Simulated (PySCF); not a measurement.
Run report: Cf, atomic calculation

- system: Cf, configuration 1s2 2s2 2p6 3s2 3p6 3d10 4s2 4p6 4d10 4f14 5s2 5p6 5d10 5f10 6s2 6p6 6d2, multiplicity 7.
- method: unrestricted PBE0, cc-pVDZ-X2C, spin-free X2C-1e, Gaussian nucleus (PySCF)

### The program's output (extracts)
```
damping factor = 0
level_shift factor = 0
DIIS = <class 'pyscf.scf.diis.CDIIS'>
diis_start_cycle = 1
diis_space = 10
diis_damp = 0
SCF conv_tol = 1e-09
SCF conv_tol_grad = None
number electrons alpha = 52  beta = 46
XC functionals = PBE0
    C. Adamo and V. Barone.,  J. Chem. Phys. 110, 6158 (1999)
    M. Ernzerhof and G. E. Scuseria.,  J. Chem. Phys. 110, 5029 (1999)
cycle= 1 E= -32944.6454369234  delta_E= -0.0122  |g|= 0.106  |ddm|= 0.239
cycle= 2 E= -32944.6418213223  delta_E= 0.00362  |g|= 0.183  |ddm|= 0.156
cycle= 3 E= -32944.6476153419  delta_E= -0.00579  |g|= 0.0092  |ddm|= 0.0899
cycle= 4 E= -32944.6478308988  delta_E= -0.000216  |g|= 0.00518  |ddm|= 0.0336
cycle= 5 E= -32944.6480898013  delta_E= -0.000259  |g|= 0.00471  |ddm|= 0.0457
cycle= 6 E= -32944.6483181889  delta_E= -0.000228  |g|= 0.00381  |ddm|= 0.0476
cycle= 7 E= -32944.6485478481  delta_E= -0.00023  |g|= 0.00334  |ddm|= 0.0546
cycle= 8 E= -32944.6488133533  delta_E= -0.000266  |g|= 0.00285  |ddm|= 0.0742
cycle= 9 E= -32944.6492062051  delta_E= -0.000393  |g|= 0.00201  |ddm|= 0.16
cycle= 10 E= -32944.6493032771  delta_E= -9.71e-05  |g|= 0.0017  |ddm|= 0.0731
cycle= 11 E= -32944.6493295625  delta_E= -2.63e-05  |g|= 0.0011  |ddm|= 0.0283
cycle= 12 E= -32944.649356029  delta_E= -2.65e-05  |g|= 0.000752  |ddm|= 0.0514
cycle= 13 E= -32944.6493600818  delta_E= -4.05e-06  |g|= 0.000805  |ddm|= 0.0298
cycle= 14 E= -32944.6493602269  delta_E= -1.45e-07  |g|= 0.000203  |ddm|= 0.00132
cycle= 15 E= -32944.6493602537  delta_E= -2.68e-08  |g|= 5.33e-05  |ddm|= 0.00104
cycle= 16 E= -32944.649360257  delta_E= -3.31e-09  |g|= 1.51e-05  |ddm|= 0.000682
cycle= 17 E= -32944.6493602572  delta_E= -1.82e-10  |g|= 4.01e-06  |ddm|= 0.000171
converged SCF energy = -32944.6493602572  <S^2> = 12.003226  2S+1 = 7.0009215
```

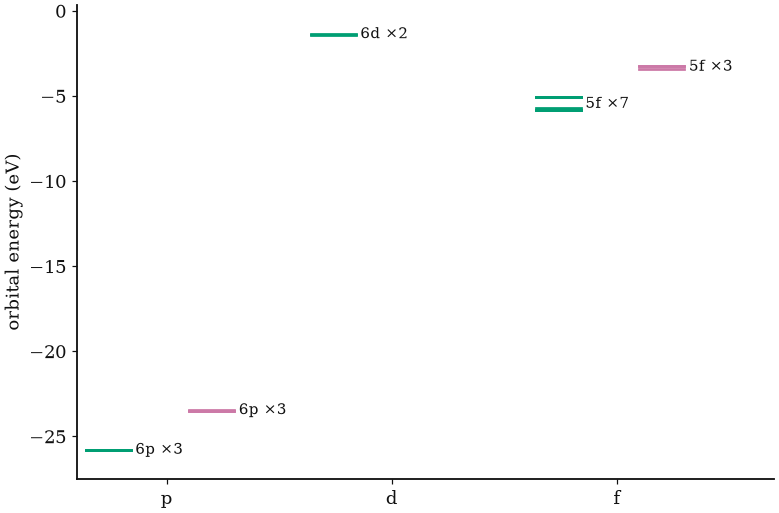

Orbital energies of the mean field, from the top down to −25.8 eV, by angular momentum, α spin at the left of each column and β at the right; ×n counts the orbitals under one label. Empty levels that the record names by l alone aren't drawn. The highest filled orbital is 6d α at −1.36 eV, the lowest empty one s α at −2.87 eV.

### Input file
```python
from pyscf import gto, scf, dft, mp, cc
import basis_set_exchange as bse
mol = gto.M(atom="Cf 0 0 0", charge=0, spin=6, symmetry="D2h",
            basis=gto.basis.parse(bse.get_basis("cc-pVDZ-X2C", elements=["Cf"], fmt="nwchem")),
            nucmod="G")
mf = dft.UKS(mol, xc="PBE0").sfx2c1e()
mf.irrep_nelec = {'Ag': (14, 12), 'B1g': (3, 3), 'B2g': (3, 3), 'B3g': (3, 3), 'Au': (2, 2), 'B1u': (9, 8), 'B2u': (9, 8), 'B3u': (9, 7)}
mf.kernel()
```

The script is an equivalent of what the driver set up; the driver started from orbitals of its own, so the log can be shorter than this script's would be, and it computed the properties (radii, ⟨L²⟩, response) afterwards. It held the occupations shell by shell, which the script's counts by irreducible representation don't always enforce.

### Results in brief

| quantity | value |
| --- | --- |
| outcome | converged |
| total energy | −32944.6494 hartree |
| ⟨S²⟩ | 12.003 |
| ⟨L²⟩ | 46.57 |
| SCF iterations | 17 |
| hardware | 1 CPU thread, shared host |
| CPU time | 11 s (integrals apart) |

### Notes

The driver held the occupations shell by shell, and empty s levels lie below the filled 6d. The script shown fixes the counts by irreducible representation only, so by itself it can fall to another configuration. This is not the ground configuration of the species. ⟨L²⟩ departs from that of the intended term, so the determinant mixes terms.
